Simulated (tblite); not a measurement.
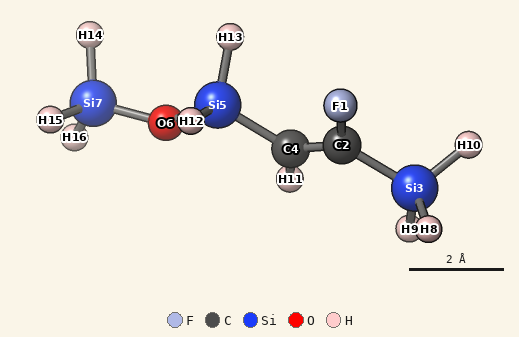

*The starting structure (ball-and-stick view, seen at a tilt; atoms are numbered from 1 in the order of the input).*

## Geometry relaxation, with input and output: C₂H₉FOSi₃

The run: geometry relaxation of C₂H₉FOSi₃. Method and program: GFN2-xTB geometry optimisation, gas phase (tblite 0.8.0).

## The input
```
{"job": {"kind": "relax", "xc": "GFN2-xTB", "basis": "xTB"}, "charge": 0, "multiplicity": 1}
F     -2.011100     0.011700     1.706500
C     -1.985100    -0.032000     0.343700
Si    -3.601100    -0.117300    -0.501300
C     -0.786300    -0.020200    -0.267100
Si     0.843700     0.046500     0.576400
O      2.076600     0.038700    -0.533500
Si     3.735000     0.087500    -0.526000
H     -4.420000     1.091800    -0.183700
H     -3.407700    -0.168300    -1.977000
H     -4.365000    -1.330100    -0.090600
H     -0.711200    -0.069100    -1.341400
H      0.935900     1.285300     1.376200
H      0.999700    -1.118100     1.477200
H      4.265700    -1.086000     0.218400
H      4.192700     1.343100     0.129900
H      4.230900     0.045400    -1.905600
```

The first line tells a small driver script what to run in tblite; the rest is the geometry in Å.

Run on 1 CPU thread, shared host.

Launched with:
```bash
OMP_NUM_THREADS=1 python <driver script> task.json out
```

## What the program printed
```
step      E/eV     max force
  0    -623.84920    2.320
  1    -623.95976    1.659
  2    -624.01008    0.644
  3    -624.03336    0.344
  4    -624.05050    0.349
  5    -624.06645    0.322
  6    -624.07666    0.281
  7    -624.08440    0.253
  8    -624.09073    0.270
  9    -624.09603    0.208
 10    -624.09972    0.218
 11    -624.10312    0.202
 12    -624.10711    0.196
 13    -624.11113    0.189
 14    -624.11413    0.121
 15    -624.11613    0.101
 16    -624.11793    0.124
 17    -624.11988    0.131
 18    -624.12152    0.111
 19    -624.12269    0.090
 20    -624.12367    0.104
 21    -624.12473    0.107
 22    -624.12588    0.101
 23    -624.12703    0.084
 24    -624.12812    0.082
 25    -624.12913    0.084
 26    -624.12996    0.072
 27    -624.13062    0.060
 28    -624.13125    0.065
 29    -624.13198    0.063
 30    -624.13269    0.068
 31    -624.13320    0.058
 32    -624.13355    0.048
 33    -624.13387    0.043
 34    -624.13425    0.052
 35    -624.13457    0.046
 36    -624.13479    0.033
 37    -624.13504    0.039
 38    -624.13548    0.064
 39    -624.13628    0.099
 40    -624.13735    0.123
 41    -624.13819    0.093
 42    -624.13855    0.040
 43    -624.13868    0.031
 44    -624.13879    0.033
 45    -624.13895    0.030
 46    -624.13914    0.038
 47    -624.13940    0.051
 48    -624.13975    0.065
 49    -624.14022    0.063
 50    -624.14073    0.051
 51    -624.14120    0.050
 52    -624.14174    0.069
 53    -624.14255    0.097
 54    -624.14360    0.104
 55    -624.14448    0.080
 56    -624.14494    0.059
 57    -624.14528    0.074
 58    -624.14563    0.067
 59    -624.14643    0.045
 60    -624.14689    0.034
 61    -624.14715    0.027
 62    -624.14721    0.024
 63    -624.14731    0.022
 64    -624.14746    0.027
 65    -624.14769    0.029
 66    -624.14790    0.028
 67    -624.14799    0.022
 68    -624.14804    0.018
 69    -624.14811    0.019
 70    -624.14822    0.027
 71    -624.14831    0.021
 72    -624.14836    0.012
 73    -624.14838    0.008
```

## Trajectory as extended XYZ (Å, eV, eV/Å), 7 of the 74 frames kept, from step=0 to step=73
```
16
Properties=species:S:1:pos:R:3:forces:R:3 step=0 energy=-623.84920
F    -2.0111    0.0117    1.7065    0.0380   0.0170  -0.1580
C    -1.9851   -0.0320    0.3437    2.1230   0.0180  -0.0500
Si   -3.6011   -0.1173   -0.5013   -2.1100  -0.0290  -0.9630
C    -0.7863   -0.0202   -0.2671   -0.8510  -0.0790  -0.0800
Si    0.8437    0.0465    0.5764    1.3520   0.0620   0.8010
O     2.0766    0.0387   -0.5335    0.3300   0.0190   0.4920
Si    3.7350    0.0875   -0.5260   -0.2360   0.0120   0.3300
H    -4.4200    1.0918   -0.1837    0.3010  -0.3790  -0.0280
H    -3.4077   -0.1683   -1.9770    0.0760   0.0150   0.4660
H    -4.3650   -1.3301   -0.0906    0.2820   0.3490  -0.0380
H    -0.7112   -0.0691   -1.3414   -0.5450   0.0110  -0.0940
H     0.9359    1.2853    1.3762    0.0710  -0.1400  -0.1640
H     0.9997   -1.1181    1.4772    0.0510   0.1660  -0.2270
H     4.2657   -1.0860    0.2184   -0.2740   0.3270  -0.1720
H     4.1927    1.3431    0.1299   -0.2550  -0.3710  -0.1660
H     4.2309    0.0454   -1.9056   -0.3530   0.0010   0.0520
16
Properties=species:S:1:pos:R:3:forces:R:3 step=12 energy=-624.10711
F    -1.9750    0.0120    1.6464    0.0420  -0.0080  -0.1910
C    -1.9342   -0.0394    0.2769    0.1030   0.0070   0.0050
Si   -3.6478   -0.1155   -0.5327    0.0850  -0.0020   0.0360
C    -0.7452   -0.0291   -0.3207   -0.0020   0.0020  -0.0090
Si    0.8785    0.0524    0.6383   -0.0310  -0.0030  -0.0470
O     2.1086    0.0423   -0.4301   -0.0120  -0.0010  -0.0460
Si    3.7312    0.0870   -0.4973    0.0050   0.0010  -0.0010
H    -4.4045    1.0744   -0.1597   -0.0280   0.0770   0.0250
H    -3.4043   -0.1675   -1.9702   -0.0230  -0.0020  -0.0720
H    -4.3441   -1.3091   -0.0650   -0.0220  -0.0720   0.0310
H    -0.7638   -0.0702   -1.4047    0.0710   0.0070   0.1830
H     0.9885    1.3029    1.3896   -0.0550  -0.0050   0.0400
H     1.0525   -1.1280    1.4844   -0.0530   0.0020   0.0440
H     4.2347   -1.0812    0.2320    0.0080   0.0800  -0.0480
H     4.1631    1.3353    0.1387    0.0160  -0.0800  -0.0390
H     4.0542    0.0429   -1.9241   -0.1040  -0.0020   0.0880
16
Properties=species:S:1:pos:R:3:forces:R:3 step=24 energy=-624.12812
F    -1.9511    0.0110    1.5971    0.0170  -0.0040   0.0160
C    -1.9035   -0.0407    0.2310   -0.0090   0.0060  -0.0270
Si   -3.6285   -0.1152   -0.5417   -0.0400  -0.0030  -0.0390
C    -0.7064   -0.0303   -0.3420    0.0400   0.0120   0.0450
Si    0.8700    0.0532    0.6805    0.0000   0.0000   0.0320
O     2.0906    0.0442   -0.3942   -0.0100   0.0040   0.0560
Si    3.7074    0.0867   -0.5080   -0.0240  -0.0010   0.0160
H    -4.3711    1.0795   -0.1433   -0.0010   0.0240   0.0130
H    -3.4507   -0.1686   -1.9896    0.0060  -0.0020  -0.0450
H    -4.3080   -1.3110   -0.0465   -0.0040  -0.0260   0.0150
H    -0.6731   -0.0678   -1.4203   -0.0180  -0.0060   0.0280
H     0.9461    1.3017    1.4454   -0.0110  -0.0580  -0.0140
H     1.0116   -1.1256    1.5406   -0.0120   0.0540  -0.0170
H     4.2500   -1.0588    0.2148    0.0270  -0.0750  -0.0170
H     4.1824    1.3132    0.1242    0.0210   0.0730  -0.0240
H     3.9267    0.0374   -1.9460    0.0190   0.0000  -0.0370
16
Properties=species:S:1:pos:R:3:forces:R:3 step=36 energy=-624.13479
F    -1.9681    0.0098    1.5781    0.0190   0.0010   0.0080
C    -1.8986   -0.0403    0.2113   -0.0320   0.0000   0.0010
Si   -3.6243   -0.1161   -0.5621   -0.0240  -0.0020  -0.0120
C    -0.6910   -0.0283   -0.3383   -0.0250   0.0000   0.0210
Si    0.8587    0.0549    0.7223    0.0080   0.0000   0.0130
O     2.1034    0.0482   -0.3204    0.0130   0.0010   0.0040
Si    3.7111    0.0862   -0.5147    0.0160   0.0000  -0.0230
H    -4.3504    1.0830   -0.1426   -0.0110   0.0020  -0.0100
H    -3.4763   -0.1706   -2.0145    0.0200   0.0010  -0.0100
H    -4.2878   -1.3138   -0.0465   -0.0120  -0.0030  -0.0090
H    -0.6403   -0.0679   -1.4155    0.0040   0.0010   0.0160
H     0.9104    1.2957    1.4948    0.0030   0.0140   0.0020
H     0.9770   -1.1181    1.5878    0.0020  -0.0150   0.0050
H     4.2763   -1.0818    0.1584    0.0170   0.0180   0.0100
H     4.2079    1.3325    0.0653    0.0180  -0.0150   0.0110
H     3.8843    0.0356   -1.9616   -0.0170  -0.0020  -0.0280
16
Properties=species:S:1:pos:R:3:forces:R:3 step=49 energy=-624.14022
F    -2.0071    0.0075    1.5961    0.0020   0.0210  -0.0450
C    -1.9096   -0.0349    0.2294    0.0150  -0.0340   0.0190
Si   -3.6174   -0.1178   -0.5906   -0.0010   0.0070   0.0010
C    -0.6891   -0.0214   -0.2946   -0.0140  -0.0400  -0.0160
Si    0.8580    0.0559    0.7809   -0.0520   0.0050  -0.0360
O     2.1319    0.0557   -0.2254   -0.0180  -0.0120  -0.0120
Si    3.7187    0.0851   -0.5477   -0.0060   0.0030   0.0090
H    -4.3656    1.0756   -0.1937    0.0060   0.0130  -0.0060
H    -3.4327   -0.1704   -2.0402    0.0310   0.0000   0.0160
H    -4.3046   -1.3129   -0.0986    0.0200  -0.0060  -0.0060
H    -0.6237   -0.0699   -1.3724    0.0110   0.0300   0.0540
H     0.8899    1.3031    1.5416    0.0150   0.0230   0.0330
H     0.9567   -1.1256    1.6367    0.0140  -0.0090   0.0130
H     4.3392   -1.0762    0.0894   -0.0140   0.0030  -0.0140
H     4.2725    1.3246   -0.0039   -0.0090  -0.0020  -0.0120
H     3.7753    0.0306   -2.0053    0.0010  -0.0020   0.0010
16
Properties=species:S:1:pos:R:3:forces:R:3 step=61 energy=-624.14715
F    -2.0639    0.0108    1.6369   -0.0260   0.0070   0.0020
C    -1.9091   -0.0350    0.2783    0.0030  -0.0120   0.0050
Si   -3.5569   -0.1176   -0.6514    0.0040   0.0010  -0.0160
C    -0.6697   -0.0211   -0.1971    0.0060  -0.0090   0.0080
Si    0.8489    0.0612    0.9136    0.0080   0.0030   0.0040
O     2.1273    0.0616   -0.0839    0.0040  -0.0010  -0.0140
Si    3.6510    0.0806   -0.6234    0.0100   0.0000   0.0050
H    -4.3361    1.0765   -0.3236   -0.0040  -0.0020   0.0070
H    -3.2321   -0.1651   -2.0760   -0.0120  -0.0020  -0.0110
H    -4.2691   -1.3231   -0.2266   -0.0040   0.0040   0.0040
H    -0.5646   -0.0622   -1.2708    0.0140   0.0080   0.0090
H     0.8774    1.3084    1.6778    0.0100   0.0010   0.0030
H     0.9482   -1.1217    1.7690    0.0070   0.0030  -0.0020
H     4.3383   -1.0870   -0.0742   -0.0080  -0.0020   0.0020
H     4.2750    1.3221   -0.1691   -0.0090   0.0020   0.0030
H     3.5278    0.0205   -2.0775   -0.0030  -0.0010  -0.0090
16
Properties=species:S:1:pos:R:3:forces:R:3 step=73 energy=-624.14838
F    -2.0942    0.0118    1.6403    0.0000   0.0010   0.0000
C    -1.9134   -0.0363    0.2853   -0.0020  -0.0050   0.0000
Si   -3.5496   -0.1187   -0.6665   -0.0030   0.0010   0.0060
C    -0.6673   -0.0214   -0.1724   -0.0010   0.0050   0.0000
Si    0.8568    0.0633    0.9301    0.0040  -0.0010  -0.0020
O     2.1159    0.0608   -0.0928    0.0020   0.0010   0.0000
Si    3.6393    0.0798   -0.6334    0.0050   0.0000  -0.0020
H    -4.3321    1.0728   -0.3361    0.0000   0.0050  -0.0060
H    -3.2189   -0.1658   -2.0900   -0.0060   0.0000   0.0040
H    -4.2682   -1.3206   -0.2420    0.0020  -0.0040  -0.0060
H    -0.5493   -0.0598   -1.2450   -0.0010  -0.0010  -0.0010
H     0.9030    1.3107    1.6935    0.0010  -0.0060   0.0010
H     0.9709   -1.1205    1.7822    0.0020   0.0040   0.0040
H     4.3255   -1.0885   -0.0851   -0.0010  -0.0020   0.0020
H     4.2612    1.3221   -0.1789   -0.0010   0.0020   0.0010
H     3.5127    0.0192   -2.0875   -0.0020   0.0010  -0.0020
```

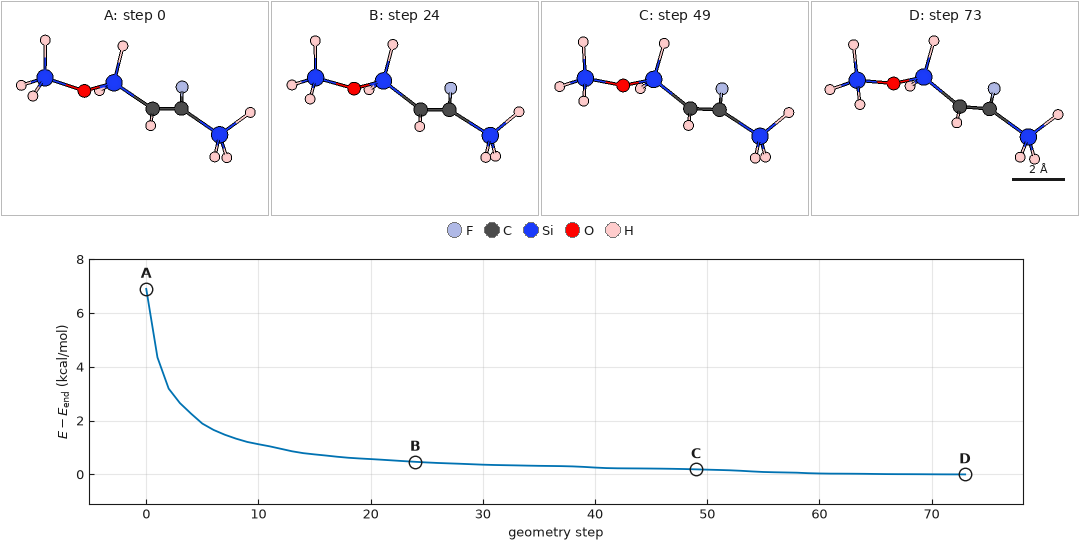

*Frames of the relaxation (ball-and-stick view, seen at a tilt) above the curves, on which the letters mark them (steps are counted from 0).*

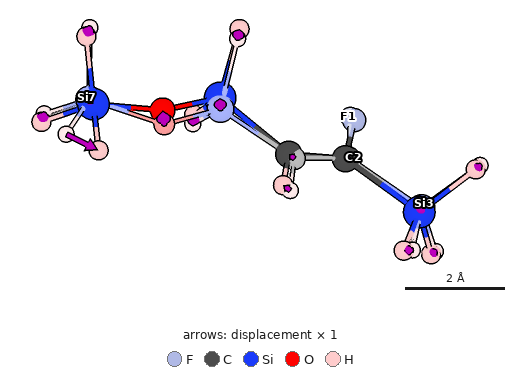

*Start (faint) and end (solid) with the displacements as pink arrows, at true length (ball-and-stick view, seen at a tilt). The two geometries are laid on each other by the best rigid fit.*

The largest move after the best rigid fit is that of H16, 0.74 Å. Largest moves by element: H 0.74 Å, O 0.44 Å, Si 0.35 Å, C 0.15 Å, F 0.11 Å. Among the contacts that change: C2–Si3 1.826 → 1.895 Å, C4–Si5 1.837 → 1.883 Å, O6–Si7 1.659 → 1.617 Å, Si3–H10 1.491 → 1.463 Å. Among the angles that change: Si5–O6–Si7 137.7° → 160.4°, Si5–C4–H11 113.4° → 119.7°, C4–Si5–O6 110.6° → 105.0°. After 73 geometry steps the energy has fallen by 6.90 kcal/mol. The largest force component goes from 2.1 to 0.006 eV/Å. (Atoms are counted from 1 in the order of the input.)

## Key numbers

- outcome: converged
- total energy: −624.1484 eV
- wall time: 0.51 s
- peak memory: 0.18 GiB

Hardware used: one thread of Arm Neoverse V2. The machine was shared with other jobs.
